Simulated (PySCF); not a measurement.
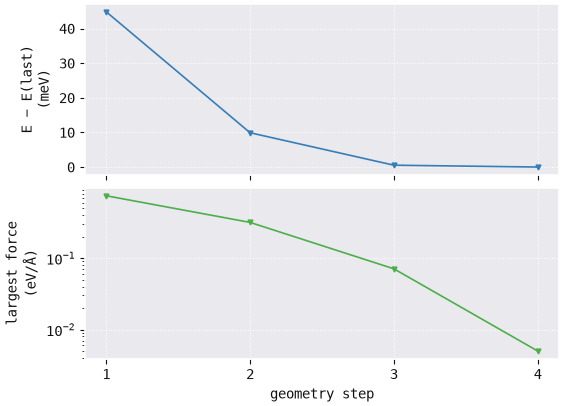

The picture comes from a calculation with PySCF.

History of a geometry optimisation.

```
mol = gto.M(atom='''
At     0.00000     0.00000     1.50000
At     0.00000     0.00000    -1.50000''',
    basis={'At': 'def2-SVP'},
    ecp={'At': 'def2-SVP'},
    charge=1, spin=3)
mf = dft.UKS(mol, xc='R2SCAN')
mf.grids.atom_grid = (50, 194)  # f atoms: at least (60, 302), unpruned
mf = mf.density_fit()  # At def2-universal-JKFIT
mf.conv_tol = 1e-08; mf.max_cycle = 55
mf.kernel(dm0)
# quasi-Newton relaxation in Cartesian coordinates to a largest gradient under 0.00045 Eh/bohr, steps kept in the point group
```

Command:
```bash
OMP_NUM_THREADS=2 python run.py
```

How did it end, and what did it gain?

The optimisation met its thresholds at geometry 4, counting the start as the first. The energy fell by about 45 meV from the first step to the last. The largest force goes from about 0.75 eV/Å at the start to 5 × 10⁻³ eV/Å at the end.

Timing: the PySCF run behind this (2 atoms in its input) took 5.4 s (wall time) on 2 threads of Arm Neoverse V1. The host was shared, so the time is rough.
